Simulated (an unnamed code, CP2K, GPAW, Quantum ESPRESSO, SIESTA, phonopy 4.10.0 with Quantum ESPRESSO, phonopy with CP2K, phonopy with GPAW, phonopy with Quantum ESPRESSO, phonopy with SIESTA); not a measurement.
# InBS3 (Pm-3m): frozen phonons in the unit cell

Aim: the zone-centre modes of InBS3 (Pm-3m) from the forces on displaced atoms, in more than one program.

Main program and level: Quantum ESPRESSO 7.5; DFT PBEsol, plane waves, GBRV ultrasoft pseudopotentials (first level).

The structure was built from a prototype and need not be the compound's stable phase.

## (1) Starting point

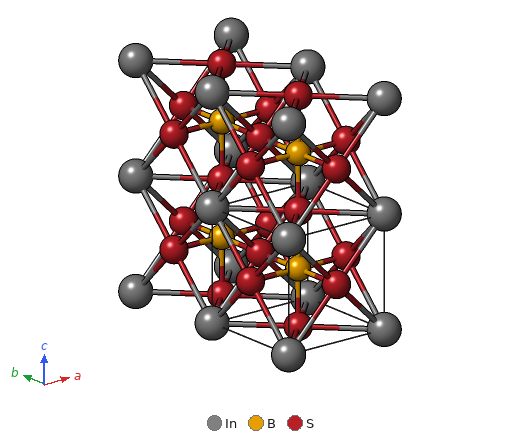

The cell as given, from a free direction (indium grey, boron orange, sulfur red). 1×2×2 cells are drawn. Some periodic images of atoms are drawn too.

## (2) A probe with smearing

A cheap run with smearing and empty bands tells whether the crystal has a gap, which sets the smearing width and the k meshes later on.

This step: DFT PBEsol, scalar-relativistic, plane waves, PAW; PAW set soft_1 (unnamed code).

Input file input.yaml:

```yaml
crystal:
  lattice:
    - [4.0934, 0.0, 0.0]
    - [0.0, 4.0934, 0.0]
    - [0.0, 0.0, 4.0934]
  atoms:
    - { symbol: In, position: [0.0, 0.0, 0.0] }
    - { symbol: B, position: [0.5, 0.5, 0.5] }
    - { symbol: S, position: [0.5, 0.5, 0.0] }
    - { symbol: S, position: [0.5, 0.0, 0.5] }
    - { symbol: S, position: [0.0, 0.5, 0.5] }
kpoints:
  mp_grid: { grid: [4, 4, 4] }
hamiltonian:
  xc: pbesol
  pseudopotentials: { kind: paw, paw: { folder: soft_1 }, xc_functional: pbe }
scf:
  occupations: { method: gaussian, width: 0.1 }
output:
  forces: true
  stress: true
  eigenvalues: true
```

Started as:

```sh
$ dft run input.yaml --threads 4 --pin off --max-ram 9216MiB --backend cpu --events-out ev --progress --plain --runs-dir out
```

Numbers of over 12 decimals in the logs are rounded to 6 here.

The log of the run:

```text
Engine: dft, aarch64-unknown-linux-gnu
Pseudopotentials: kind: paw
Pseudopotential: In, paw, valence charge 13, recommended cutoff 420 eV (normal), soft_1/In.paw
Pseudopotential: B, paw, valence charge 3, recommended cutoff 420 eV (normal), soft_1/B.paw
Pseudopotential: S, paw, valence charge 6, recommended cutoff 420 eV (normal), soft_1/S.paw
Functional definition: PBEsol
  exchange = pbesol_x
  correlation = pbesol_c
Crystal: 5 atoms, lattice volume = 68.589 Å³
Basis set: ecut = 420 eV, 1357 PW (Γ), exchange–correlation on 60×60×60 points (8 copies of the dense FFT grid, shifted against one another)
Bands: 22, of which v1, the nominal top of the filled ones, is band 17 counted from 1 (16 counted from 0)
Symmetry: 48 space group operations
Space group: Pm-3m (ITA 221), of the structure as read, at distance tolerance 4.1e-5 Å
k-points: 10 of 64
[...]
--- Forces (eV/Å), atoms counted from 1 ---
  atom   1  In    -0.00000000     0.00000000     0.00000000
  atom   2  B      0.00000000    -0.00000000     0.00000000
  atom   3  S     -0.00000000     0.00000000    -0.00000000
  atom   4  S     -0.00000000     0.00000000     0.00000000
  atom   5  S      0.00000000     0.00000000     0.00000000
  max |Σ_I F_I| component: 2.04e-30 eV/Å
--- Stress (GPa, compression-positive) ---
       14.087683      -0.000000       0.000000
        0.000000      14.087683      -0.000000
        0.000000       0.000000      14.087683
  P = ⅓ Tr σ = 14.0877 GPa (140.877 kbar)
--- Band table (eV; the first three rows and the last of 10) ---
  k-point 0: bands = [... 13 lower, 10.3363, 10.3363, 10.4274, 10.4274, 10.4274, 13.0787, 16.9232, 16.9232, ... 1 higher]
  k-point 1: bands = [... 13 lower, 9.1456, 9.1456, 9.7548, 10.6515, 10.6515, 14.8642, 16.6875, 17.1858, ... 1 higher]
  k-point 2: bands = [... 13 lower, 8.0466, 9.2878, 10.9694, 10.9694, 12.2821, 13.3103, 16.9024, 16.9917, ... 1 higher]
  k-point 9: bands = [... 13 lower, 11.6635, 11.6635, 12.9825, 12.9825, 12.9825, 14.0834, 14.0834, 14.0834, ... 1 higher]
[key lines of the parts left out:]
SCF converged after 7 iterations
Free energy (F): -8330.823763 eV
Fermi energy:    11.616969 eV
```

The job ended after 0.99 s (4 threads of Arm Neoverse V2, shared host; peak memory 0.31 GiB; 2 s of CPU time).

Worked out from the results:

- pressure: 14.09 GPa
- volume per atom: 13.72 Å³
- gap on the k-mesh: 0 eV

No gap opens on this mesh, so smearing is kept; the start stands at 14 GPa.

## (3) Relaxing the cell, Quantum ESPRESSO PBEsol

A level has its own equilibrium cell, which is sought here; levels that aren't relaxed below take the first one's cell. Plane waves with GBRV ultrasoft potentials: the basis doesn't move with the atoms and converges with the cutoff.

This step: DFT PBEsol, plane waves, GBRV ultrasoft pseudopotentials (Quantum ESPRESSO 7.5).

Input file relax.py:

```python
import os
import numpy as np
from ase.io import read, write
from ase.calculators.espresso import Espresso, EspressoProfile
from ase.constraints import FixSymmetry
from ase.optimize import BFGS
from ase.filters import FrechetCellFilter

def calculator(label):
    return Espresso(profile=EspressoProfile(command='mpirun -n 4 pw.x -nk 4', pseudo_dir=os.path.abspath('pseudo')), directory=label,
                    pseudopotentials={'In': 'In.upf', 'B': 'B.upf', 'S': 'S.upf'}, kpts=(10, 10, 10),
                    input_data=dict(ecutwfc=54.0, ecutrho=324.0, occupations='smearing', smearing='fd', degauss=0.00735, conv_thr=1e-10,
                                    mixing_beta=0.7, electron_maxstep=200, tprnfor=True, tstress=True, disk_io='none'))

atoms = read('POSCAR')
atoms.set_constraint(FixSymmetry(atoms, symprec=1e-3))
atoms.calc = calculator('relax')
opt = BFGS(FrechetCellFilter(atoms), trajectory='relax.traj')
if not opt.run(fmax=0.002, steps=80):
    raise RuntimeError('relaxation not converged')
print('cell', atoms.cell.cellpar().round(4), 'volume per atom', round(atoms.get_volume() / len(atoms), 4))
```

Input file POSCAR:

```
In B  S 
 1.0000000000000000
     4.0933999999999999    0.0000000000000000    0.0000000000000000
     0.0000000000000000    4.0933999999999999    0.0000000000000000
     0.0000000000000000    0.0000000000000000    4.0933999999999999
 In  B   S  
   1   1   3
Direct
  0.0000000000000000  0.0000000000000000  0.0000000000000000
  0.5000000000000000  0.5000000000000000  0.5000000000000000
  0.5000000000000000  0.5000000000000000  0.0000000000000000
  0.5000000000000000  0.0000000000000000  0.5000000000000000
  0.0000000000000000  0.5000000000000000  0.5000000000000000
```

Started as:

```sh
$ python relax.py
```

The log of the run:

```text
[clock times left out]
Step          Energy          fmax
BFGS:    0    -2876.862881        1.113012
BFGS:    1    -2876.913422        1.001380
BFGS:    2    -2877.144549        0.104499
BFGS:    3    -2877.147572        0.011766
BFGS:    4    -2877.147627        0.000154
cell [ 4.2411  4.2411  4.2411 90.     90.     90.    ] volume per atom 15.2571
```

Relaxation path:

| step | energy less that of the first step (eV) | volume (Å³) |
| --- | --- | --- |
| 1 | 0.0000 | 68.59 |
| 2 | -0.0505 | 69.25 |
| 3 | -0.2817 | 75.43 |
| 4 | -0.2847 | 76.19 |
| 5 | -0.2847 | 76.29 |

| conventional cell, symmetrised | before | after | change |
| --- | --- | --- | --- |
| a (Å) | 4.093 | 4.241 | +3.6 % |
| b (Å) | 4.093 | 4.241 | +3.6 % |
| c (Å) | 4.093 | 4.241 | +3.6 % |
| volume (Å³/atom) | 13.72 | 15.26 | +11.2 % |

Final coordinates:

```
CELL_PARAMETERS angstrom
4.24112 0.00000 0.00000
0.00000 4.24112 0.00000
0.00000 0.00000 4.24112
ATOMIC_POSITIONS crystal
In 0.00000 0.00000 0.00000
B 0.50000 0.50000 0.50000
S 0.50000 0.50000 0.00000
S 0.50000 0.00000 0.50000
S 0.00000 0.50000 0.50000
```

Worked out from the results:

```yaml
volume_per_atom: 15.26 Å³
```

The cutoff is raised for this step, since the stress converges more slowly than the forces and a low one would shrink the cell.

## (4) Displaced cells, Quantum ESPRESSO PBEsol (own cell)

At the zone centre all cells move alike, so single atoms of the unit cell are moved, by 0.03 Å along the few directions that symmetry leaves unlike.

Input file forces.py:

```python
import os
import numpy as np
from ase.io import read, write
from ase.calculators.espresso import Espresso, EspressoProfile
from glob import glob

def calculator(label):
    return Espresso(profile=EspressoProfile(command='mpirun -n 4 pw.x -nk 4', pseudo_dir=os.path.abspath('pseudo')), directory=label,
                    pseudopotentials={'In': 'In.upf', 'B': 'B.upf', 'S': 'S.upf'}, kpts=(10, 10, 10),
                    input_data=dict(ecutwfc=40.0, ecutrho=240.0, occupations='smearing', smearing='fd', degauss=0.00735, conv_thr=1e-10,
                                    mixing_beta=0.7, electron_maxstep=200, tprnfor=True, tstress=False, disk_io='none'))

forces = []
for name in sorted(glob('POSCAR-*')):
    atoms = read(name, format='vasp')
    atoms.calc = calculator(name.replace('POSCAR', 'disp'))
    forces.append(atoms.get_forces())
    print(name, 'energy', round(atoms.get_potential_energy(), 6), 'eV  largest force', round(float(abs(forces[-1]).max()), 5), 'eV/A', flush=True)
np.save('forces.npy', np.array(forces))
```

Input file POSCAR:

```
In B  S 
 1.0000000000000000
     4.2411209999999979    0.0000000000000000    0.0000000000000000
     0.0000000000000000    4.2411209999999979    0.0000000000000000
     0.0000000000000000    0.0000000000000000    4.2411209999999979
 In  B   S  
   1   1   3
Direct
  0.0000000000000000  0.0000000000000000  0.0000000000000000
  0.5000000000000000  0.5000000000000000  0.5000000000000000
  0.5000000000000000  0.5000000000000000  0.0000000000000000
  0.5000000000000000  0.0000000000000000  0.5000000000000000
  0.0000000000000000  0.5000000000000000  0.5000000000000000
```

Input file displace.py:

```python
import phonopy
from phonopy.interface.calculator import read_crystal_structure, write_supercells_with_displacements

cell, info = read_crystal_structure('POSCAR', interface_mode='vasp')
ph = phonopy.Phonopy(cell, supercell_matrix=[1, 1, 1], primitive_matrix='P')
ph.generate_displacements(distance=0.03)
write_supercells_with_displacements('vasp', ph.supercell, ph.supercells_with_displacements)
ph.save('phonopy_disp.yaml')
print(len(ph.supercells_with_displacements), 'displaced supercells of', len(ph.supercell), 'atoms')
```

Started as:

```sh
$ python displace.py
$ python forces.py
```

The log of the run:

```text
POSCAR-001 energy -2877.094476 eV  largest force 0.0216 eV/A
POSCAR-002 energy -2877.097383 eV  largest force 0.17168 eV/A
POSCAR-003 energy -2877.09394 eV  largest force 0.09707 eV/A
```

The largest force components lie between 0.022 and 0.17 eV/Å. The forces are taken at 40 Ry, well under the cutoff of the relaxation, so they carry a larger basis error.

## (5) Force constants by phonopy, Quantum ESPRESSO PBEsol (own cell)

Forces over shifts give the constants, symmetry fills in the rest, and the drift of the forces is removed so that the acoustic modes vanish at Γ.

Input file phonons.py:

```python
import numpy as np
import phonopy

ph = phonopy.load('phonopy_disp.yaml', produce_fc=False, is_nac=False)
f = np.load('forces.npy')
ph.forces = f - f.mean(axis=1, keepdims=True)
ph.produce_force_constants()
ph.symmetrize_force_constants()
ph.run_qpoints([[0, 0, 0]])
print('THz', np.round(ph.qpoints.frequencies[0], 3))
ph.set_irreps([0, 0, 0], degeneracy_tolerance=0.05)
ph.show_irreps()
```

Started as:

```sh
$ python phonons.py
```

The log of the run:

```text
THz [-12.469 -12.469 -12.469  -0.     -0.      0.      1.819   1.819   1.819
   1.936   1.936   1.936   7.91    7.91    7.91 ]

-------------------------------
  Irreducible representations
-------------------------------
q-point: [0. 0. 0.]
Point group: m-3m
Point group at q-point: m-3m

Original rotation matrices:

     1         2         3         4         5         6
 --------  --------  --------  --------  --------  --------
  1  0  0  -1  0  0   0 -1  0   0  1  0  -1  0  0   1  0  0
  0  1  0   0 -1  0   1  0  0  -1  0  0   0 -1  0   0  1  0
  0  0  1   0  0 -1   0  0  1   0  0 -1   0  0  1   0  0 -1

     7         8         9        10        11        12
 --------  --------  --------  --------  --------  --------
  0  1  0   0 -1  0   1  0  0  -1  0  0   0 -1  0   0  1  0
 -1  0  0   1  0  0   0 -1  0   0  1  0  -1  0  0   1  0  0
  0  0  1   0  0 -1   0  0 -1   0  0  1   0  0 -1   0  0  1

    13        14        15        16        17        18
 --------  --------  --------  --------  --------  --------
 -1  0  0   1  0  0   0  1  0   0 -1  0   0  0  1   0  0 -1
  0  1  0   0 -1  0   1  0  0  -1  0  0   1  0  0  -1  0  0
  0  0 -1   0  0  1   0  0 -1   0  0  1   0  1  0   0 -1  0

    19        20        21        22        23        24
 --------  --------  --------  --------  --------  --------
  0  0  1   0  0 -1   0  0  1   0  0 -1   0  0  1   0  0 -1
  0 -1  0   0  1  0  -1  0  0   1  0  0   0  1  0   0 -1  0
  1  0  0  -1  0  0   0 -1  0   0  1  0  -1  0  0   1  0  0

    25        26        27        28        29        30
 --------  --------  --------  --------  --------  --------
  0  0 -1   0  0  1   0  0 -1   0  0  1   0  0 -1   0  0  1
  1  0  0  -1  0  0   0 -1  0   0  1  0  -1  0  0   1  0  0
  0 -1  0   0  1  0  -1  0  0   1  0  0   0  1  0   0 -1  0

    31        32        33        34        35        36
 --------  --------  --------  --------  --------  --------
  0  0 -1   0  0  1   0  1  0   0 -1  0   1  0  0  -1  0  0
[...]
37        38        39        40        41        42
 --------  --------  --------  --------  --------  --------
[...]
43        44        45        46        47        48
 --------  --------  --------  --------  --------  --------
[...]
Transformation matrix:

 1.000  0.000  0.000
 0.000  1.000  0.000
 0.000  0.000  1.000

Rotation matrices after transformation matrix:

     E         i        C4        S4       C4^2       sgh
 --------  --------  --------  --------  --------  --------
[...]
C4        S4       C4^2       sgh       C2        sgd
 --------  --------  --------  --------  --------  --------
[...]
C4^2       sgh       C2        sgd       C3        S6
 --------  --------  --------  --------  --------  --------
[...]
C2        sgd       C3        S6        C4        S4
 --------  --------  --------  --------  --------  --------
[...]
C3        S6        C2        sgd       C3        S6
 --------  --------  --------  --------  --------  --------
[...]
C4        S4        C3        S6        C4        S4
 --------  --------  --------  --------  --------  --------
[...]
0  1  0   0 -1  0   0  0  1   0  0 -1   0  0  1   0  0 -1
  1  0  0  -1  0  0   1  0  0  -1  0  0   0 -1  0   0  1  0

    C3        S6        C2        sgd       C3        S6
 --------  --------  --------  --------  --------  --------
  0 -1  0   0  1  0  -1  0  0   1  0  0   0 -1  0   0  1  0
  0  0  1   0  0 -1   0  0  1   0  0 -1   0  0 -1   0  0  1
 -1  0  0   1  0  0   0  1  0   0 -1  0   1  0  0  -1  0  0

    C2        sgd       C3        S6        C4        S4
 --------  --------  --------  --------  --------  --------
 -1  0  0   1  0  0   0  1  0   0 -1  0   1  0  0  -1  0  0
  0  0 -1   0  0  1   0  0 -1   0  0  1   0  0 -1   0  0  1
  0 -1  0   0  1  0  -1  0  0   1  0  0   0  1  0   0 -1  0

Character table:

  1 ( -12.469): T1u
    ( 3,   0.0) ( 3, 180.0) ( 1,   0.0) ( 1, 180.0) ( 1, 180.0) ( 1,   0.0)
    ( 1,   0.0) ( 1, 180.0) ( 1, 180.0) ( 1,   0.0) ( 1, 180.0) ( 1,   0.0)
    ( 1, 180.0) ( 1,   0.0) ( 1, 180.0) ( 1,   0.0) ( 0,   0.0) ( 0,   0.0)
    ( 1, 180.0) ( 1,   0.0) ( 0,   0.0) ( 0,   0.0) ( 1,   0.0) ( 1, 180.0)
    ( 0,   0.0) ( 0,   0.0) ( 1, 180.0) ( 1,   0.0) ( 0,   0.0) ( 0,   0.0)
    ( 1,   0.0) ( 1, 180.0) ( 0,   0.0) ( 0,   0.0) ( 1,   0.0) ( 1, 180.0)
    ( 0,   0.0) ( 0,   0.0) ( 1, 180.0) ( 1,   0.0) ( 0,   0.0) ( 0,   0.0)
    ( 1, 180.0) ( 1,   0.0) ( 0,   0.0) ( 0,   0.0) ( 1,   0.0) ( 1, 180.0)

  4 (  -0.000): T1u
    ( 3,   0.0) ( 3, 180.0) ( 1,   0.0) ( 1, 180.0) ( 1, 180.0) ( 1,   0.0)
    ( 1,   0.0) ( 1, 180.0) ( 1, 180.0) ( 1,   0.0) ( 1, 180.0) ( 1,   0.0)
    ( 1, 180.0) ( 1,   0.0) ( 1, 180.0) ( 1,   0.0) ( 0,   0.0) ( 0,   0.0)
    ( 1, 180.0) ( 1,   0.0) ( 0,   0.0) ( 0,   0.0) ( 1,   0.0) ( 1, 180.0)
    ( 0,   0.0) ( 0,   0.0) ( 1, 180.0) ( 1,   0.0) ( 0,   0.0) ( 0,   0.0)
    ( 1,   0.0) ( 1, 180.0) ( 0,   0.0) ( 0,   0.0) ( 1,   0.0) ( 1, 180.0)
    ( 0,   0.0) ( 0,   0.0) ( 1, 180.0) ( 1,   0.0) ( 0,   0.0) ( 0,   0.0)
    ( 1, 180.0) ( 1,   0.0) ( 0,   0.0) ( 0,   0.0) ( 1,   0.0) ( 1, 180.0)

  7 (   1.819): T1u
[...]
10 (   1.936): T2u
[...]
13 (   7.910): T1u
    ( 3,   0.0) ( 3, 180.0) ( 1,   0.0) ( 1, 180.0) ( 1, 180.0) ( 1,   0.0)
    ( 1,   0.0) ( 1, 180.0) ( 1, 180.0) ( 1,   0.0) ( 1, 180.0) ( 1,   0.0)
    ( 1, 180.0) ( 1,   0.0) ( 1, 180.0) ( 1,   0.0) ( 0,   0.0) ( 0,   0.0)
    ( 1, 180.0) ( 1,   0.0) ( 0,   0.0) ( 0,   0.0) ( 1,   0.0) ( 1, 180.0)
    ( 0,   0.0) ( 0,   0.0) ( 1, 180.0) ( 1,   0.0) ( 0,   0.0) ( 0,   0.0)
    ( 1,   0.0) ( 1, 180.0) ( 0,   0.0) ( 0,   0.0) ( 1,   0.0) ( 1, 180.0)
    ( 0,   0.0) ( 0,   0.0) ( 1, 180.0) ( 1,   0.0) ( 0,   0.0) ( 0,   0.0)
    ( 1, 180.0) ( 1,   0.0) ( 0,   0.0) ( 0,   0.0) ( 1,   0.0) ( 1, 180.0)
```

Numbers from this step:

| Quantity | Value |
| --- | --- |
| highest optical zone-centre mode (no LO-TO term) | 263.9 cm⁻¹ |
| lowest optical zone-centre mode | -415.9 cm⁻¹ |

No LO-TO term; unit eigenvectors of the mass-weighted matrix. The modes at Γ (shares of kinetic energy by element, %) (negative means imaginary):

| mode | frequency (cm⁻¹) | symmetry | In % | B % | S % |
| --- | --- | --- | --- | --- | --- |
| 1 | -415.9 | T1u | 0 | 85 | 15 |
| 2 | -415.9 | T1u | 0 | 85 | 15 |
| 3 | -415.9 | T1u | 0 | 85 | 15 |
| 4 | 0.0 | T1u | 52 | 5 | 43 |
| 5 | 0.0 | T1u | 52 | 5 | 43 |
| 6 | 0.0 | T1u | 52 | 5 | 43 |
| 7 | 60.7 | T1u | 48 | 7 | 45 |
| 8 | 60.7 | T1u | 48 | 7 | 45 |
| 9 | 60.7 | T1u | 48 | 7 | 45 |
| 10 | 64.6 | T2u | 0 | 0 | 100 |
| 11 | 64.6 | T2u | 0 | 0 | 100 |
| 12 | 64.6 | T2u | 0 | 0 | 100 |
| 13 | 263.9 | T1u | 0 | 3 | 97 |
| 14 | 263.9 | T1u | 0 | 3 | 97 |
| 15 | 263.9 | T1u | 0 | 3 | 97 |

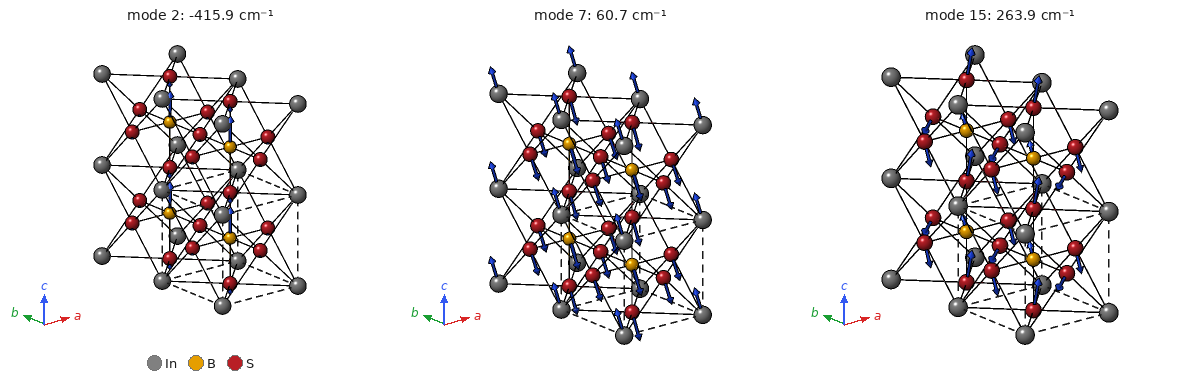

Displacement patterns of modes 2, 7 and 15 at Γ; arrows are exaggerated. 1×2×2 cells are drawn. Some periodic images of atoms are drawn too.

The lowest optical mode at Γ is imaginary, 416i cm⁻¹.

## (6) Forces on displaced atoms, SIESTA PBEsol TZP

Strictly confined atomic orbitals (TZP) keep the basis small; forces then carry an error of the basis and a ripple from the real-space grid.

This step: DFT PBEsol, numerical atomic orbitals (TZP), PseudoDojo norm-conserving pseudopotentials converted to PSML (SIESTA 5.4.2).

Input file forces.py:

```python
import os
import numpy as np
from ase.io import read, write
from ase.units import Rydberg
from ase.calculators.siesta import Siesta
from ase.calculators.siesta.parameters import Species
from glob import glob

def calculator(label):
    return Siesta(label='siesta', directory=label, command='mpirun -n 4 siesta < PREFIX.fdf > PREFIX.out', xc='PBEsol', basis_set='TZP',
                  energy_shift=0.02 * Rydberg, mesh_cutoff=800 * Rydberg, spin='non-polarized', pseudo_path=os.path.abspath('pseudo'), symlink_pseudos=True,
                  species=[Species(symbol=e, basis_set='TZP', pseudopotential=e + '.psml') for e in ['In', 'B', 'S']],
                  fdf_arguments={'kgrid.MonkhorstPack': ['8 0 0 0.0', '0 8 0 0.0', '0 0 8 0.0'], 'SCF.DM.Tolerance': 1e-6, 'MaxSCFIterations': 200, 'SCF.MustConverge': True,
                                 'ElectronicTemperature': '0.1 eV', 'SCF.Mixer.Weight': 0.2, 'SCF.Mixer.History': 8, 'Diag.ParallelOverK': True,
                                 'Grid.CellSampling': ['0.5 0.5 0.0', '0.5 0.0 0.5', '0.0 0.5 0.5']})

forces = []
for name in sorted(glob('POSCAR-*')):
    atoms = read(name, format='vasp')
    atoms.calc = calculator(name.replace('POSCAR', 'disp'))
    forces.append(atoms.get_forces())
    print(name, 'energy', round(atoms.get_potential_energy(), 6), 'eV  largest force', round(float(abs(forces[-1]).max()), 5), 'eV/A', flush=True)
np.save('forces.npy', np.array(forces))
```

POSCAR is that of step 4.

displace.py is that of step 4.

Started as:

```sh
$ python displace.py
$ python forces.py
```

The log of the run:

```text
POSCAR-001 energy -2779.615558 eV  largest force 0.03059 eV/A
POSCAR-002 energy -2779.618171 eV  largest force 0.14414 eV/A
POSCAR-003 energy -2779.615228 eV  largest force 0.07733 eV/A
```

Worked out from the results:

- net force left over, by displaced cell: 6.00e-5, 9.00e-5, 2.90e-4 eV/Å

The largest force components lie between 0.031 and 0.14 eV/Å.

[end of part 1 of 3]

[Host names and launcher messages were left out of these logs when they were recorded.]

[Logs are printed without paths, hosts, clocks, repeated set-up lines and the standing remarks that a program may print on its own settings, such as how far it seeks lower states.]

[Hosts, paths, dates, database ids (printed as entryN), source tags and the programs' standing remarks are cut or masked in the printed files.]
